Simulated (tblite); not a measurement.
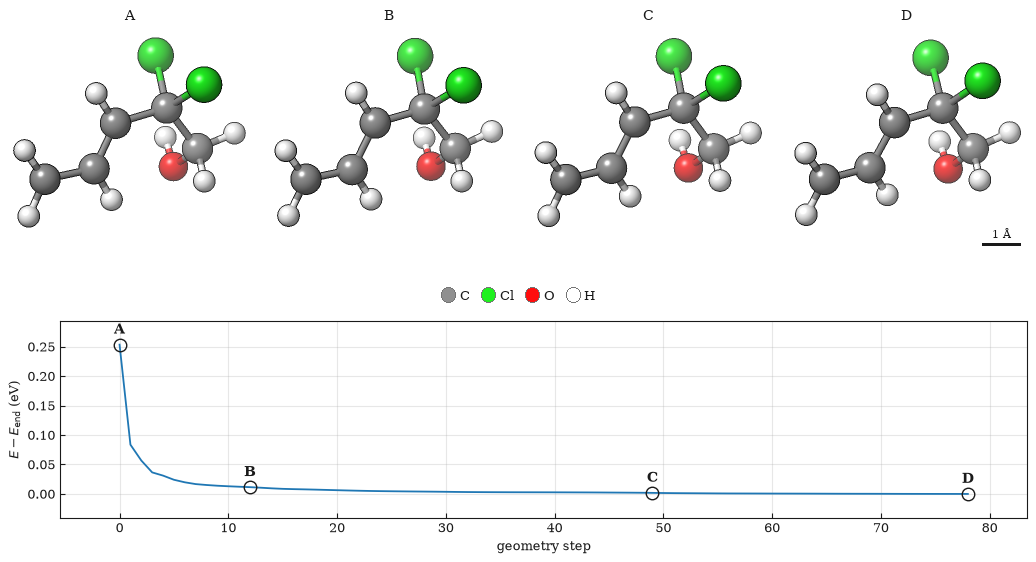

Frames of a relaxation of C$_{5}$H$_{7}$Cl$_{2}$O (multiplicity 2), marked on the history of the run. Style: ball-and-stick. Shown at a tilt.

These are results of tblite, GFN2-xTB geometry optimisation, gas phase, not measurements. 

### What happens along the run?

An H atom moves most after the best rigid fit: 0.24 Å. By element the largest moves are H 0.24 Å, O 0.15 Å, Cl 0.15 Å, C 0.11 Å. Near-neighbour distances that change, for instance: C–C 1.449 → 1.365 Å, C–C 1.522 → 1.464 Å, C–C 1.339 → 1.385 Å, C–O 1.434 → 1.395 Å. Bond angles that change, for instance: O–C–H 106.8° → 111.2°, C–C–H 122.2° → 118.3°, C–C–H 115.8° → 118.8°. Over 78 geometry steps the energy falls by 0.253 eV. The run took 0.49 s on 1 thread of Arm Neoverse V2, on a shared host. From step 0 to 12: an H atom moves most (0.09 Å), energy −0.242 eV. From step 12 to 49: an H atom moves most (0.13 Å), energy −0.010 eV. From step 49 to 78: an H atom moves most (0.13 Å), energy −0.002 eV.

```tsv
step	E − E(0), eV
0	0.0000
1	-0.1698
2	-0.1967
3	-0.2169
4	-0.2224
5	-0.2294
6	-0.2337
7	-0.2368
8	-0.2383
9	-0.2395
10	-0.2405
14	-0.2440
17	-0.2457
21	-0.2476
24	-0.2487
28	-0.2495
31	-0.2501
35	-0.2505
39	-0.2507
42	-0.2508
46	-0.2512
49	-0.2517
53	-0.2523
57	-0.2527
60	-0.2528
64	-0.2530
67	-0.2532
71	-0.2533
74	-0.2534
78	-0.2535
```
